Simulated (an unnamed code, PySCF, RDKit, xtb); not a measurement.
# Which structure has the formula CHGeMgS−?

Only the formula CHGeMgS− is given (charge -1). Aim: find the structure of lowest free energy at 298.15 K, then its properties.

Plan: many cheap relaxations first (GFN2-xTB), then density-functional screening, relaxation at PBE0-D3(BJ)/def2-SVPD, vibrations and a final energy. The numbers are computed, not measured.

4 further runs of the same task are left out: 4 set aside as unsound or not needed.

## Step 1: Drawing up candidates

All bonding patterns within simple valence rules are listed by program: one Lewis structure each, at most two rings and one unusual centre or charged pair. O–O, O–halogen and N–halogen bonds and N–N–N chains are not drawn. That gives 66 candidates.

c022 [S-][C]1=[GeH][Mg]1; c027 [C]=[Ge]1[MgH-][S]1 (triplet); c037 [Mg]1[C]2=[SH][Ge-]12; c040 [MgH-]1[C]2=[Ge]=[S@]12; c044 [MgH][Ge]1=[C-][S]1; c050 [MgH][S][C]#[Ge-]; c059 [CH]1=[Ge]2[S][Mg-]12; c075 [C-]1=[Ge]=[SH][Mg]1; c083 S=[C-][Mg][GeH]; c084 [C-]1=[Ge]2[SH+][Mg-]12; c092 [SH][Ge]1=[C-][Mg]1; c103 [MgH][Ge]#[C][S-]; c105 [C-]#[S]1=[GeH][Mg]1; c111 [GeH-]=[C]1[Mg][S]1; c113 [C-]1=[S@@]2[Mg][Ge@H]12; c124 [Ge]=[C]1[MgH-][S]1 (triplet); c139 [Mg]1[C-]2[S][Ge@H]12; c141 [C-]1=[GeH][S][Mg]1; c146 C#[S]1=[Ge-][Mg]1; c201 S[C]1=[Ge-][Mg]1; c246 [Mg]1[C]2=[Ge-][S@H]12; c275 [C-]#[Ge][Mg][SH]; c291 [S-][C]1=[Ge+][MgH-]1; c292 [Ge-]#[S]1=[CH][Mg]1; c294 S=[C-][Mg][GeH] (triplet); c310 [S-][Ge]1=[CH][Mg]1; c312 [SH][Mg][C]#[Ge-]; c320 [C-]1=[S@]2[Mg][Ge@H]12; c340 [C]=[Ge]1[MgH-][S]1; c346 [MgH][C]([S-])=[Ge]; c362 [S-][C@@H]1[Mg][Ge]1 (triplet); c365 [S]=[Ge]1[C][MgH-]1 (triplet); c373 [S-][Mg][CH]=[Ge]; c395 [CH]1=[S]=[Ge-][Mg]1; c410 [SH+]1[C]2=[Ge-][Mg-]12; c429 [S-][Mg-]1[C+]=[GeH]1; c478 [CH-]=[Ge]1[Mg][S]1; c481 [CH]1=[Ge-][Mg][S]1; c500 [S-][C@@H]1[Mg][Ge]1; c515 [MgH][C]#[S]#[Ge-]; and 26 more.

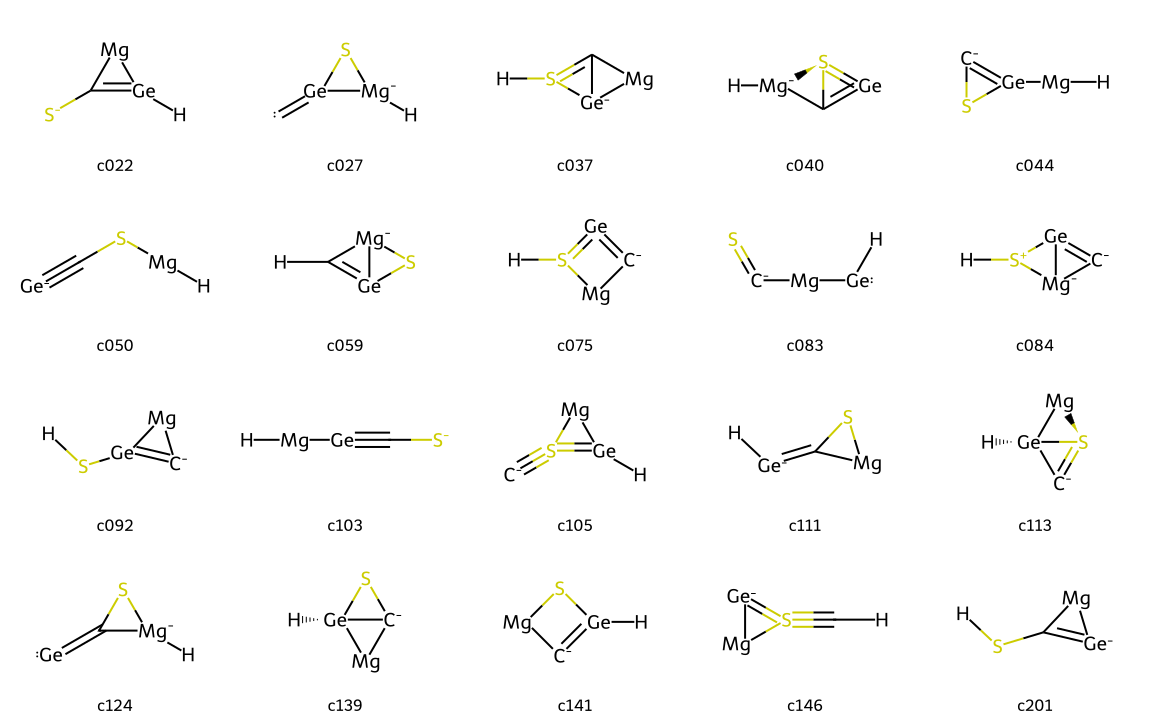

Structural formulas of the candidates (the first 20).

Candidates are built by distance geometry, with a force field where one applies, in up to four conformers (letters a to d). 16 starts with atoms placed at random are added, to find patterns that the rules miss.

## Step 2: First filter: tight binding

All 82 starts are relaxed the same way. One of them, c559a (enumerated, embedded by distance geometry and UFF), in full:

Contents of start.xyz:

```xyz
5
c559a
C     -2.316023     0.633594     1.736442
Ge    -3.518285     2.159525     2.085468
Mg    -0.183240     1.083438     1.274303
S     -1.228857    -0.788021     1.391845
H      0.705297     2.652260     1.173299
```

The run is started by

```console
$ xtb start.xyz --gfn 2 --opt --chrg -1
```

Log, shortened:

```text
* xtb version 6.7.1
[...]
          :  # basis functions                  35          :
[...]
          :  # electrons                        18          :
[...]
          :  Hamiltonian                  GFN2-xTB          :
[...]
          :  net charge                         -1          :
          :  unpaired electrons                  0          :
[...]
   *** convergence criteria satisfied after 26 iterations ***
[...]
   *** GEOMETRY OPTIMIZATION CONVERGED AFTER 19 ITERATIONS ***
[...]
   *** convergence criteria satisfied after 3 iterations ***
[...]
         ::                     SUMMARY                     ::
         :::::::::::::::::::::::::::::::::::::::::::::::::::::
         :: total energy              -8.524941345489 Eh    ::
         :: gradient norm              0.000148206956 Eh/a0 ::
         :: HOMO-LUMO gap              1.641824787240 eV    ::
         ::.................................................::
         :: SCC energy                -8.580527439819 Eh    ::
         :: -> isotropic ES            0.156203146782 Eh    ::
         :: -> anisotropic ES         -0.001603815492 Eh    ::
         :: -> anisotropic XC         -0.000288392735 Eh    ::
         :: -> dispersion             -0.005471645560 Eh    ::
         :: repulsion energy           0.055586094329 Eh    ::
         :: add. restraining           0.000000000000 Eh    ::
         :: total charge              -1.000000000000 e     ::
         :::::::::::::::::::::::::::::::::::::::::::::::::::::
[...]
         9        2.0000           -0.1183733              -3.2211 (HOMO)
        10                         -0.0580374              -1.5793 (LUMO)
[...]
          | TOTAL ENERGY               -8.524941345489 Eh   |
          | GRADIENT NORM               0.000148206956 Eh/α |
          | HOMO-LUMO GAP               1.641824787240 eV   |
           -------------------------------------------------
[...]
```

## Step 3: Distinct minima at GFN2-xTB

80 of the 82 relaxations converged; 42 ended on a minimum already found. 38 distinct structures remain, the lowest 22 here:

```csv
label,start,SMILES after,spin,energy (kcal/mol),note
c559a,drawn and random,[S][C]1[MgH][Ge]1 ‡,singlet,0.0,bonds changed
c759,random and drawn,[CH]1[Mg][S][Ge]1 ‡,singlet,0.1,
c085,random and drawn,[CH]1=[Ge-][Mg][S]1,singlet,0.9,
c832a,drawn and random,[S][Mg]1[CH][Ge]1 ‡,singlet,7.2,
c103a,drawn and random,[MgH]1[C]2[S][Ge]12 ‡,singlet,13.5,
c904a,drawn,[C]1[MgH][S][Ge]1 ‡,singlet,13.7,
c562,random and drawn,[Mg][Ge][CH][S] ‡,singlet,16.4,
c578a,drawn,[H].[Mg][Ge]1[C][S]1 ‡,singlet,18.7,fell apart
c638,random and drawn,[Mg][S]1[CH][Ge]1 ‡,singlet,19.0,
c437,random and drawn,[S][Ge]1[C][MgH]1 ‡,singlet,22.5,
c111a,drawn,[H].[Mg][S][C][Ge] ‡,singlet,26.2,loosely bound
c059a,drawn,[Mg]1[CH]2[Ge][S]12 ‡,singlet,27.0,bonds changed
c050a,drawn,[MgH][S][C]#[Ge-],singlet,27.2,
c037a,drawn and random,[Mg]1[C-]2[S][Ge@H]12,singlet,27.6,bonds changed
c124a,drawn,[H].[Mg][Ge][C][S] ‡,triplet,29.7,fell apart
c656a,drawn,[H].[Mg][S]1[C][Ge]1 ‡,singlet,30.0,fell apart
c022a,drawn,[S-][C]1=[GeH][Mg]1,singlet,31.7,
c255,random,[C]1[S][Mg][GeH]1 ‡,singlet,32.8,
c027a,drawn,[C]1[MgH][S][Ge]1 ‡,triplet,35.6,bonds changed
c478a,drawn,[CH][Ge]([Mg])[S] ‡,singlet,36.0,bonds changed
c362a,drawn,[CH]1[S][Mg][Ge]1 ‡,triplet,38.0,bonds changed
c907a,drawn,[S][GeH]1[C][Mg]1 ‡,singlet,42.9,
```

‡ marks the bonded skeleton alone, with all bonds drawn single: no Lewis structure was assigned that passes a check against the bond lengths.

GFN2-xTB has no spin polarisation, so it can't rank spin states and is rough for open shells.

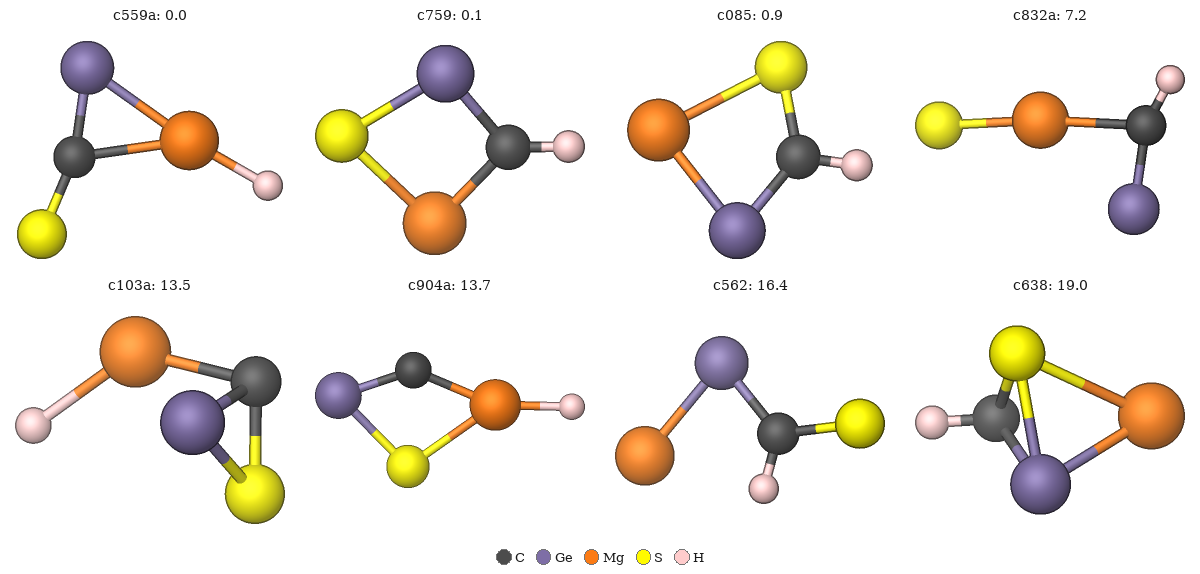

The 8 lowest minima that did not fall apart, with their GFN2-xTB energies in kcal/mol.

## Step 4: Second filter: single points

A choice of the minima (the low ones first, few conformers of a pattern, up to a cap) and the lowest that fell apart get a single point at r2SCAN-D4/def2-SVPD on the tight-binding geometry, and one at HF/STO-3G for comparison. The lowest singlets are also tried as triplets at the same geometry (label ending in t). The first, c559a:

Contents of input.yaml:

```yaml
crystal:
  periodic: [false, false, false]
  atoms:
    - {symbol: C, position_ang: [-2.155946, 0.405220, 1.677574]}
    - {symbol: Ge, position_ang: [-3.073408, 1.896187, 1.981072]}
    - {symbol: Mg, position_ang: [-0.671572, 2.128489, 1.462281]}
    - {symbol: S, position_ang: [-1.678364, -1.160449, 1.467644]}
    - {symbol: H, position_ang: [1.038181, 2.471349, 1.072785]}
basis:
  gaussian: {orbitals: def2-SVPD}
total_charge: -1
hamiltonian: {xc: {name: r2SCAN}, dispersion: d4}
scf: {lower_state_search: "off"}
```

The run is started by

```console
$ dft run input.yaml --threads 2 --pin off --max-ram 4350MiB --events-out events.jsonl --progress --plain --runs-dir runs
```

Log, shortened:

```text
Warning: RAYON_NUM_THREADS=2 ignored (pool sized by the plan → 2); use --threads N
Functional definition: r2SCAN
  name "r2SCAN"
[...]
1120 factors; their error is unknown
[...]
mean field -73836.81784758 eV, -2713.4530075057 hartree, gradient 8.6e-6 eV, S^2 0.000000; 0 other end points of the search recorded, 0 dependent functions left out
reference -73836.81786545 eV, -2713.4530081627 hartree; 34, 34 occupied and 80, 80 virtual orbitals, 1120 factors
Total energy: -73836.85745020 eV, -2713.4544628752 hartree
Checks for a lower state left out: stability, starts, cluster_reference, orbital_swaps, neighbouring_geometries, increment
```

It took 3.9 s on 2 threads of Intel Xeon at 2.50GHz (Skylake/Cascade Lake), shared host.

Relative energies in kcal/mol, each column from its lowest structure that stays in one piece:

```csv
label,SMILES,spin,GFN2-xTB,HF/STO-3G,r2SCAN-D4/def2-SVPD
c759,[CH]1[Mg][S][Ge]1 ‡,singlet,0.1,24.1,0.0
c832a,[S][Mg]1[CH][Ge]1 ‡,singlet,7.2,34.6,2.6
c559a,[S][C]1[MgH][Ge]1 ‡,singlet,0.0,10.0,13.1
c759t,[CH]1[Mg][S][Ge]1 ‡,triplet,–,–,16.7
c085,[CH]1=[Ge-][Mg][S]1,singlet,0.9,36.3,17.2
c362a,[CH]1[S][Mg][Ge]1 ‡,triplet,38.0,49.5,22.5
c562,[Mg][Ge][CH][S] ‡,singlet,16.4,73.8,34.8
c904a,[C]1[MgH][S][Ge]1 ‡,singlet,13.7,15.0,35.3
c437,[S][Ge]1[C][MgH]1 ‡,singlet,22.5,63.4,39.0
c027a,[C]1[MgH][S][Ge]1 ‡,triplet,35.6,0.0,40.4
c638,[Mg][S]1[CH][Ge]1 ‡,singlet,19.0,76.7,44.6
c832at,[S][Mg]1[CH][Ge]1 ‡,triplet,–,–,46.9
c559at,[S][C]1[MgH][Ge]1 ‡,triplet,–,–,48.1
c103a,[MgH]1[C]2[S][Ge]12 ‡,singlet,13.5,96.1,68.2
c578a,[H].[Mg][Ge]1[C][S]1 ‡,singlet,18.7,126.9,85.7
```

‡ marks the bonded skeleton alone, with all bonds drawn single: no Lewis structure was assigned that passes a check against the bond lengths.

## Step 5: Refinement at PBE0-D3(BJ)/def2-SVPD

5 candidates are relaxed at PBE0-D3(BJ)/def2-SVPD (chosen among the lowest in one piece, with other spins of them). The first, c759:

Contents of input.yaml:

```yaml
crystal:
  periodic: [false, false, false]
  atoms:
    - {symbol: C, position_ang: [0.864414, 0.205762, 0.667827]}
    - {symbol: Ge, position_ang: [0.598981, -1.456920, -0.090658]}
    - {symbol: Mg, position_ang: [-0.096883, 1.370289, -0.704391]}
    - {symbol: S, position_ang: [-0.573627, -0.677268, -1.888117]}
    - {symbol: H, position_ang: [1.404125, 0.431158, 1.608369]}
basis:
  gaussian:
    orbitals: def2-SVPD
total_charge: -1
hamiltonian:
  xc: pbe0
  dispersion: d3bj
scf:
  lower_state_search: "off"
relax:
  f_tol: 0.003
```

The run is started by

```console
$ dft run input.yaml --threads 2 --pin off --max-ram 4350MiB --events-out events.jsonl --progress --plain --runs-dir runs
```

Log, shortened:

```text
Warning: RAYON_NUM_THREADS=2 ignored (pool sized by the plan → 2); use --threads N
[...]
Functional definition: PBE0
  name "PBE0"
[...]
1140 factors; integrals over basis functions are off by at most 2.7e-4 eV
[...]
mean field -73824.36555389 eV, -2712.9953941533 hartree, gradient 3.0e-6 eV, S^2 0.000000; 0 other end points of the search recorded, 0 dependent functions left out
[...]
Atom 1 at     0.584846    -1.349150    -0.093452 Å, force    -0.000132    -0.000784    -0.000427 eV/Å
Atom 2 at    -0.107160     1.243266    -0.745828 Å, force     0.000305    -0.000432     0.000363 eV/Å
Atom 3 at    -0.633497    -0.684667    -1.989050 Å, force    -0.000161     0.000157    -0.000203 eV/Å
Atom 4 at     1.454152     0.381144     1.681309 Å, force    -0.001451     0.000142    -0.002431 eV/Å
Dipole moment:     0.058238     0.206460     0.136298 e Å
Checks for a lower state left out: stability, starts, cluster_reference, orbital_swaps, neighbouring_geometries, increment
```

Wall time 56 s (2 threads of Intel Xeon at 2.50GHz (Skylake/Cascade Lake), shared host).

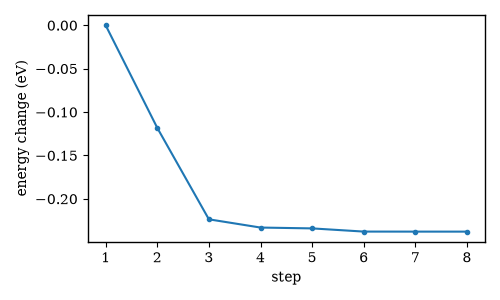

Energy along the run, all evaluated steps.

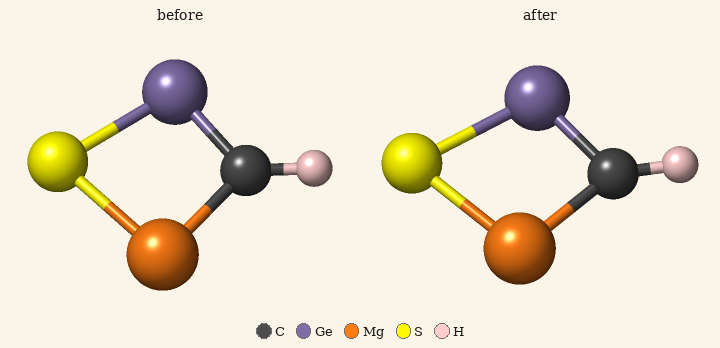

Before and after, at one scale.

After the run. Bond lengths: C1–Ge2 1.859 Å, C1–Mg3 2.035 Å, Ge2–S4 2.349 Å, Mg3–S4 2.354 Å, C1–H5 1.097 Å. Angles: C1–Ge2–S4 101.6°, Ge2–C1–Mg3 90.2°, C1–Mg3–S4 96.3°, Ge2–S4–Mg3 71.9°, Ge2–C1–H5 123.3°, Mg3–C1–H5 146.5°.

## Step 6: The relaxed candidates

```csv
label,spin,r2SCAN-D4/def2-SVPD (kcal/mol),"PBE0-D3(BJ)/def2-SVPD, relaxed (kcal/mol)",time,note
c759,singlet,0.0,0.0,56 s,
c832a,singlet,2.6,5.3,55 s,
c085,singlet,17.2,11.4,40 s,
c559a,singlet,13.1,13.4,58 s,rearranged to [S]1[C]2[Ge][MgH]12 ‡
c759t,triplet,16.7,16.6,1.8 min,
```

‡ marks the bonded skeleton alone, with all bonds drawn single: no Lewis structure was assigned that passes a check against the bond lengths.

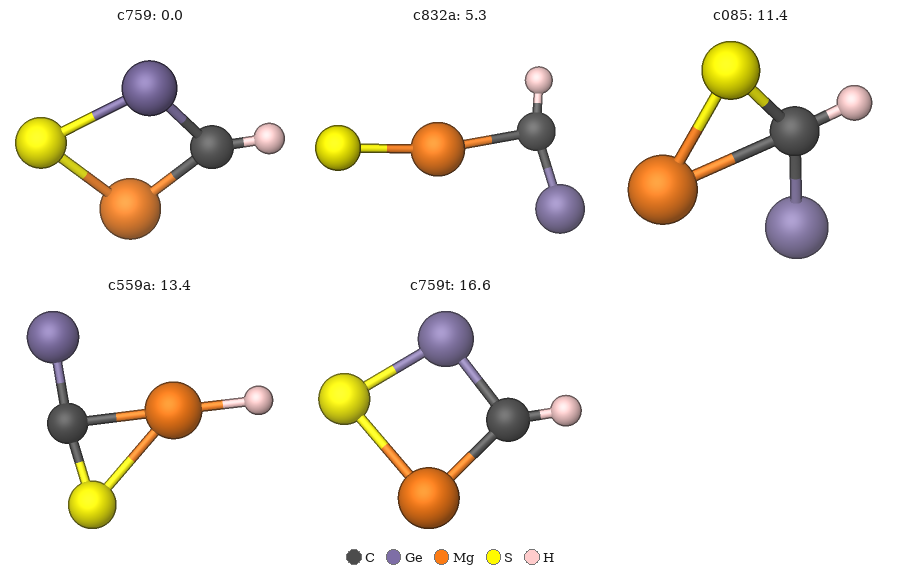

The relaxed structures, with energies at PBE0-D3(BJ)/def2-SVPD in kcal/mol.

## Step 7: Vibrations and thermal terms

The lowest few in one piece go on as finalists (c559a, c759t drop out). Harmonic vibrations at PBE0-D3(BJ)/def2-SVPD test each finalist and give the zero-point energy and the thermal terms. The first, c759:

Contents of input.yaml:

```yaml
crystal:
  periodic: [false, false, false]
  atoms:
    - {symbol: C, position_ang: [0.898669, 0.282428, 0.740051]}
    - {symbol: Ge, position_ang: [0.584846, -1.349150, -0.093452]}
    - {symbol: Mg, position_ang: [-0.107160, 1.243266, -0.745828]}
    - {symbol: S, position_ang: [-0.633497, -0.684667, -1.989050]}
    - {symbol: H, position_ang: [1.454152, 0.381144, 1.681309]}
basis:
  gaussian:
    orbitals: def2-SVPD
total_charge: -1
magnetization:
  spin_polarized: false
hamiltonian:
  xc: {name: PBE0}
  dispersion: d3bj
scf:
  lower_state_search: "off"
phonons: {}
```

The run is started by

```console
$ dft run input.yaml --threads 2 --pin off --max-ram 4350MiB --events-out events.jsonl --progress --plain --runs-dir runs
```

Log, shortened:

```text
Warning: RAYON_NUM_THREADS=2 ignored (pool sized by the plan → 2); use --threads N
[... 2 set-up lines as earlier in the session ...]
[...]
1139 factors; integrals over basis functions are off by at most 2.7e-4 eV
[...]
mean field -73824.60572977 eV, -2713.0042204539 hartree, gradient 4.6e-7 eV, S^2 0.000000; 0 other end points of the search recorded, 0 dependent functions left out
[...]
Atom 3 at    -0.633497    -0.684667    -1.989050 Å, force    -0.000121     0.000217    -0.000127 eV/Å
Atom 4 at     1.454152     0.381144     1.681309 Å, force    -0.001461     0.000138    -0.002449 eV/Å
Dipole moment:     0.058238     0.206460     0.136299 e Å
Vibrations: 174.16 237.51 291.97 415.22 547.79 572.38 706.64 781.07 3167.76 cm⁻¹, zero-point energy 0.427405 eV
Checks for a lower state left out: stability, starts, cluster_reference, orbital_swaps, neighbouring_geometries, increment
```

It took 2.9 min on 2 threads of Intel Xeon at 2.50GHz (Skylake/Cascade Lake), shared host.

## Step 8: Thermal terms of the finalists

At 298.15 K and 1 atm, ideal gas, rigid rotor and harmonic oscillator:

```csv
label,SMILES,spin,point group,lowest mode (cm⁻¹),zero-point (kcal/mol),G − E (kcal/mol)
c759,[CH]1[Mg][S][Ge]1 ‡,singlet,Cs,174,9.9,-8.9
c832a,[S][Mg]1[CH][Ge]1 ‡,singlet,Cs,75,9.3,-10.7
c085,[CH]1[S][Mg][Ge]1 ‡,singlet,Cs,137,9.9,-9.2
```

‡ marks the bonded skeleton alone, with all bonds drawn single: no Lewis structure was assigned that passes a check against the bond lengths.

## Step 9: Energies at the top level

Each finalist gets a single point at CCSD(T)/def2-SVPD + MP2/def2-TZVPPD - MP2/def2-SVPD.

c759, CCSD(T)/def2-SVPD:

Changes to input.yaml since step 7:

```diff
@@ -12,9 +12,4 @@
 total_charge: -1
-magnetization:
-  spin_polarized: false
-hamiltonian:
-  xc: {name: PBE0}
-  dispersion: d3bj
-scf:
-  lower_state_search: "off"
-phonons: {}
+correlation:
+  method: ccsd_t
+  frozen_orbitals: {H: 0, Mg: 1, Ge: 9, C: 1, S: 5}
```

The run is started by

```console
$ dft run input.yaml --threads 2 --pin off --max-ram 4350MiB --events-out events.jsonl --progress --plain --runs-dir runs
```

Log, shortened:

```text
Warning: RAYON_NUM_THREADS=2 ignored (pool sized by the plan → 2); use --threads N
Functional definition: HF
  name "HF"
[...]
1052 factors; integrals over basis functions are off by at most 1.0e-3 eV
[...]
mean field -73755.94786114 eV, -2710.4810903198 hartree, gradient 2.4e-6 eV, S^2 0.000000; 3 other end points of the search recorded, 0 dependent functions left out; unrestricted orbitals would lower it
16 core orbitals not correlated: weight in the atoms' cores, before any rotation towards them, 1.000 or more for the frozen orbitals, at most 0.000 for the correlated occupied ones
reference -73755.94786114 eV, -2710.4810903198 hartree; 18, 18 occupied and 80, 80 virtual orbitals, 1052 factors
second order -15.47309205 eV of doubles, -0.00000000 eV of singles
cycle   1  -14.93374726 eV  change    5.4e-1 eV  update   1.6e-1
[...]
cycle  13  -15.62661319 eV  change    3.6e-6 eV  update   8.1e-6
perturbative correction -0.89757612 eV, -0.0329853141 hartree
Total energy: -73772.47205045 eV, -2711.0883430766 hartree
```

It took 39 s on 2 threads of Intel Xeon at 2.50GHz (Skylake/Cascade Lake), shared host; peak memory 0.56 GiB.

## Step 10: c759 at MP2/def2-TZVPPD

Changes to input.yaml since step 9:

```diff
@@ -10,6 +10,6 @@
   gaussian:
-    orbitals: def2-SVPD
+    orbitals: def2-TZVPPD.json
 total_charge: -1
 correlation:
-  method: ccsd_t
+  method: mp2
   frozen_orbitals: {H: 0, Mg: 1, Ge: 9, C: 1, S: 5}
```

The basis set def2-TZVPPD is read from a file made from the Basis Set Exchange's data (not shown).

The run is started by

```console
$ dft run input.yaml --threads 2 --pin off --max-ram 4350MiB --events-out events.jsonl --progress --plain --runs-dir runs
```

Log, shortened:

```text
Warning: RAYON_NUM_THREADS=2 ignored (pool sized by the plan → 2); use --threads N
[... 2 set-up lines as earlier in the session ...]
[...]
1265 factors; integrals over basis functions are off by at most 7.7e-4 eV
[...]
mean field -73769.83642966 eV, -2710.9914857988 hartree, gradient 2.4e-6 eV, S^2 0.000000; 2 other end points of the search recorded, 0 dependent functions left out; unrestricted orbitals would lower it
[...]
16 core orbitals not correlated: weight in the atoms' cores, before any rotation towards them, 1.000 or more for the frozen orbitals, at most 0.000 for the correlated occupied ones
reference -73769.83642966 eV, -2710.9914857988 hartree; 18, 18 occupied and 160, 160 virtual orbitals, 1265 factors
second order -22.03328179 eV of doubles, -0.00000000 eV of singles
Total energy: -73791.86971144 eV, -2711.8011939698 hartree
```

It took 20 s on 2 threads of Intel Xeon at 2.50GHz (Skylake/Cascade Lake), shared host.

(Continued in part 2 of 2.)
